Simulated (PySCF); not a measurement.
# Run report: C3H6ClFSi, geometry relaxation

- system: C3H6ClFSi, SMILES F[Si]1(Cl)CCC1
- method: PBE0-D3(BJ)/def2-SVP geometry optimisation, gas phase (PySCF 2.14.0)

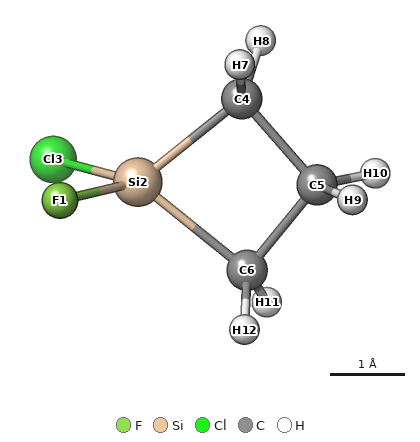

Fig. 1: The input geometry (ball-and-stick view, seen at a tilt; atoms are numbered from 1 in the order of the input). Bond lengths as drawn: Cl–Si 2.00 Å, C–C 1.55 to 1.56 Å, C–H 1.08 to 1.12 Å, C–Si 1.87 to 1.91 Å and F–Si 1.65 Å.

Input file:
```
{"job": {"xc": "PBE0", "basis": "def2-SVP", "d3": "d3bj", "grid": 1, "shake": 0.01, "kind": "geom"}, "charge": 0, "multiplicity": 1}
F      2.554660    -0.306750     0.220090
Si     1.141760    -0.190980    -0.619310
Cl     1.661980    -0.410900    -2.541870
C     -0.254230    -1.153440     0.167990
C     -1.003680     0.157730     0.544890
C     -0.014170     1.208030    -0.028830
H     -0.019170    -1.767100     1.034110
H     -0.865540    -1.771820    -0.499050
H     -1.109780     0.272920     1.652150
H     -1.989840     0.239840     0.113760
H     -0.466260     1.822930    -0.788290
H      0.403960     1.871250     0.735340
```

The first line tells a small driver script what to run in PySCF; the rest is the geometry in Å.

Run as:
```bash
OMP_NUM_THREADS=1 python <driver script> task.json out
```

Output:
```
step   0  E = -966.66957510  max force = 0.041155
step   1  E = -966.67393805  max force = 0.017452
step   2  E = -966.67587432  max force = 0.005847
step   3  E = -966.67622589  max force = 0.000801
step   4  E = -966.67625764  max force = 0.001053
step   5  E = -966.67627631  max force = 0.000830
step   6  E = -966.67628538  max force = 0.000372
optimisation converged
```

Trajectory as extended XYZ (Å, eV, eV/Å), 7 frames, from step=0 to step=6:
```
12
Properties=species:S:1:pos:R:3:forces:R:3 step=0 energy=-26304.41896
F     2.5547   -0.3068    0.2201   -0.5914   0.1208  -0.3563
Si    1.1418   -0.1910   -0.6193   -0.3082   0.5686   2.1163
Cl    1.6620   -0.4109   -2.5419    0.1182  -0.1077  -1.0123
C    -0.2542   -1.1534    0.1680   -0.8054  -0.4791  -0.2336
C    -1.0037    0.1577    0.5449    1.4503   0.0415   0.7717
C    -0.0142    1.2080   -0.0288    0.4158  -0.1437   0.1154
H    -0.0192   -1.7671    1.0341    0.2955  -0.3266   0.2940
H    -0.8655   -1.7718   -0.4990    0.0477  -0.2480  -0.1831
H    -1.1098    0.2729    1.6522    0.0229  -0.1177  -0.5756
H    -1.9898    0.2398    0.1138   -0.6051  -0.0439  -0.3512
H    -0.4663    1.8229   -0.7883   -0.2172   0.5782  -0.6546
H     0.4040    1.8713    0.7353    0.1769   0.1577   0.0693
12
Properties=species:S:1:pos:R:3:forces:R:3 step=1 energy=-26304.53768
F     2.4310    0.2243    0.7931    0.4227  -0.2480   0.1654
Si    1.2464   -0.0389   -0.2628   -0.8974   0.2065  -0.7911
Cl    1.9950   -0.2874   -2.1753    0.2259   0.0319   0.1918
C    -0.1364   -1.2330    0.1605    0.0903   0.0184   0.4389
C    -1.0537    0.0224    0.3215   -0.1155   0.0897   0.1619
C    -0.1273    1.2137   -0.0834   -0.0747   0.0404  -0.0052
H    -0.0120   -1.8351    1.0755   -0.0691   0.0701  -0.0194
H    -0.4722   -1.9088   -0.6352    0.1685  -0.0337  -0.1560
H    -1.4186    0.1286    1.3546    0.0684  -0.0207   0.0201
H    -1.9526   -0.0244   -0.3118    0.0755  -0.0845  -0.0648
H    -0.4834    1.7681   -0.9648    0.1604  -0.0903  -0.0460
H     0.0472    1.9475    0.7153   -0.0552   0.0202   0.1044
12
Properties=species:S:1:pos:R:3:forces:R:3 step=2 energy=-26304.59037
F     2.4359    0.1581    0.7717    0.1739  -0.0836   0.0159
Si    1.2254   -0.0260   -0.2854   -0.3007   0.0185  -0.2546
Cl    2.0258   -0.2734   -2.1738    0.0921   0.0526   0.1186
C    -0.1339   -1.2231    0.1706    0.0389  -0.0156   0.1442
C    -1.0623    0.0253    0.3253   -0.0804   0.0188   0.0355
C    -0.1423    1.2247   -0.0809   -0.0485   0.0318   0.0893
H    -0.0062   -1.8156    1.0893    0.0089   0.0366  -0.0129
H    -0.4426   -1.9078   -0.6319    0.0314   0.0020  -0.0368
H    -1.4254    0.1280    1.3592    0.0371   0.0062  -0.0115
H    -1.9534   -0.0438   -0.3157    0.0252  -0.0062  -0.0326
H    -0.4785    1.7771   -0.9692    0.0311  -0.0446  -0.0438
H     0.0210    1.9538    0.7278   -0.0089  -0.0163  -0.0112
12
Properties=species:S:1:pos:R:3:forces:R:3 step=3 energy=-26304.59994
F     2.4436    0.1274    0.7551    0.0209  -0.0040  -0.0215
Si    1.2148   -0.0181   -0.2948    0.0079  -0.0229   0.0121
Cl    2.0530   -0.2402   -2.1658    0.0151   0.0321   0.0260
C    -0.1295   -1.2204    0.1779   -0.0303   0.0008  -0.0350
C    -1.0701    0.0216    0.3265   -0.0075  -0.0125  -0.0109
C    -0.1566    1.2260   -0.0786   -0.0093   0.0076   0.0412
H     0.0080   -1.8054    1.0984    0.0278   0.0113   0.0090
H    -0.4270   -1.9101   -0.6258   -0.0207  -0.0050   0.0173
H    -1.4323    0.1270    1.3593   -0.0047  -0.0060   0.0033
H    -1.9556   -0.0572   -0.3211    0.0068   0.0031  -0.0048
H    -0.4850    1.7713   -0.9742   -0.0082  -0.0164  -0.0184
H     0.0002    1.9552    0.7303    0.0023   0.0117  -0.0185
12
Properties=species:S:1:pos:R:3:forces:R:3 step=4 energy=-26304.60080
F     2.4465    0.1260    0.7531   -0.0124   0.0025  -0.0109
Si    1.2143   -0.0151   -0.2945    0.0297  -0.0115   0.0320
Cl    2.0633   -0.2192   -2.1615    0.0006   0.0154  -0.0015
C    -0.1275   -1.2211    0.1782   -0.0225   0.0025  -0.0541
C    -1.0721    0.0177    0.3265    0.0117  -0.0023   0.0000
C    -0.1618    1.2248   -0.0780    0.0024  -0.0031   0.0301
H     0.0160   -1.8032    1.0995    0.0212   0.0074   0.0090
H    -0.4261   -1.9129   -0.6233   -0.0124  -0.0101   0.0208
H    -1.4354    0.1220    1.3591   -0.0081  -0.0067  -0.0014
H    -1.9558   -0.0640   -0.3230    0.0008   0.0041  -0.0011
H    -0.4900    1.7650   -0.9770   -0.0052  -0.0120  -0.0091
H    -0.0079    1.9573    0.7282   -0.0058   0.0137  -0.0137
12
Properties=species:S:1:pos:R:3:forces:R:3 step=5 energy=-26304.60131
F     2.4471    0.1310    0.7550   -0.0250   0.0027   0.0083
Si    1.2149   -0.0094   -0.2925    0.0216   0.0066   0.0151
Cl    2.0736   -0.1897   -2.1568   -0.0083  -0.0016  -0.0185
C    -0.1228   -1.2227    0.1762   -0.0050  -0.0003  -0.0427
C    -1.0734    0.0109    0.3262    0.0153   0.0039   0.0064
C    -0.1691    1.2226   -0.0767    0.0145  -0.0032   0.0233
H     0.0300   -1.8006    1.0990    0.0089   0.0057   0.0064
H    -0.4225   -1.9190   -0.6207    0.0006  -0.0115   0.0143
H    -1.4392    0.1120    1.3583   -0.0054  -0.0068  -0.0023
H    -1.9551   -0.0741   -0.3253   -0.0041   0.0015   0.0007
H    -0.4981    1.7549   -0.9804    0.0005  -0.0072  -0.0041
H    -0.0219    1.9612    0.7250   -0.0134   0.0102  -0.0069
12
Properties=species:S:1:pos:R:3:forces:R:3 step=6 energy=-26304.60156
F     2.4447    0.1410    0.7597   -0.0188   0.0024   0.0175
Si    1.2156   -0.0015   -0.2907    0.0062   0.0143  -0.0068
Cl    2.0792   -0.1629   -2.1545   -0.0104  -0.0085  -0.0176
C    -0.1155   -1.2243    0.1732    0.0087  -0.0038  -0.0191
C    -1.0735    0.0031    0.3257    0.0063   0.0040   0.0046
C    -0.1771    1.2209   -0.0750    0.0162   0.0010   0.0158
H     0.0465   -1.7973    1.0977   -0.0001   0.0043   0.0033
H    -0.4140   -1.9263   -0.6189    0.0078  -0.0081   0.0050
H    -1.4421    0.0992    1.3574   -0.0001  -0.0046  -0.0014
H    -1.9538   -0.0859   -0.3272   -0.0043  -0.0009   0.0018
H    -0.5073    1.7456   -0.9829    0.0027  -0.0037  -0.0014
H    -0.0392    1.9655    0.7228   -0.0142   0.0037  -0.0016
```

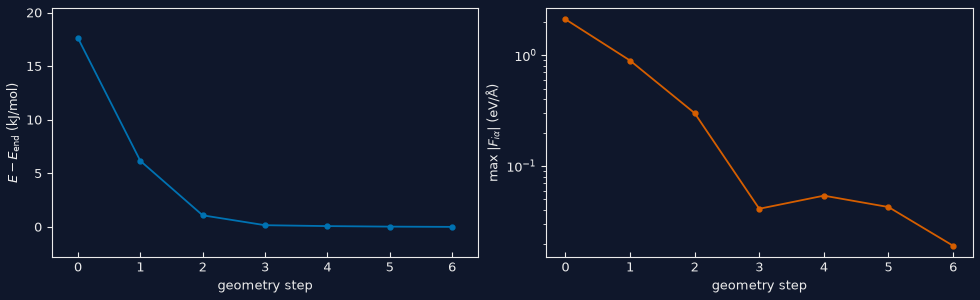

Fig. 2: Progress of the relaxation, step by step (steps are counted from 0).

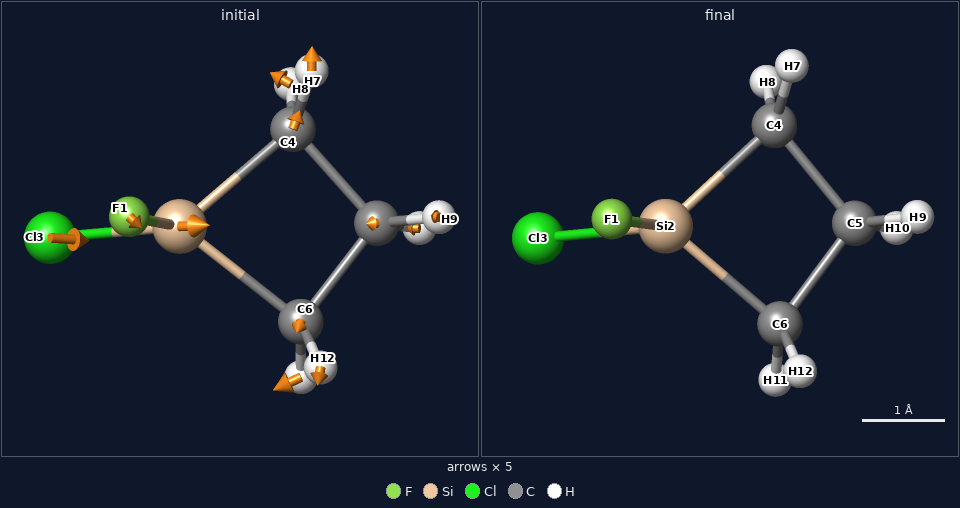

Fig. 3: Before (left) and after (right) the relaxation, at one scale (ball-and-stick view, seen on its broad side). The orange arrows give the displacements, magnified 5 times. Over 6 geometry steps the energy falls by 17.6 kJ/mol. The largest force component goes from 2.1 to 0.019 eV/Å. The atom that moves furthest after the best rigid fit is Cl3 (0.12 Å). By element the largest moves are Cl 0.12 Å, Si 0.09 Å, H 0.08 Å, C 0.05 Å, F 0.04 Å. Distances before and after: Si2–Cl3 2.004 → 2.061 Å, Si2–C6 1.908 → 1.865 Å, F1–Si2 1.648 → 1.623 Å, C5–H10 1.079 → 1.100 Å. Among the angles that change: Si2–C4–C5 91.6° → 87.0°, Cl3–Si2–C4 122.8° → 118.2°, Cl3–Si2–C6 122.3° → 118.0°. (Atoms are counted from 1 in the order of the input.)

Key numbers:

```tsv
quantity	value
outcome	converged
total energy	−966.676285 hartree
dipole moment	2.38 D
point group	Cs
hardware	1 CPU thread, shared host
wall time	44 s
peak memory	0.53 GiB
```

Hardware used: one thread of Arm Neoverse V1. The machine was shared with other jobs.
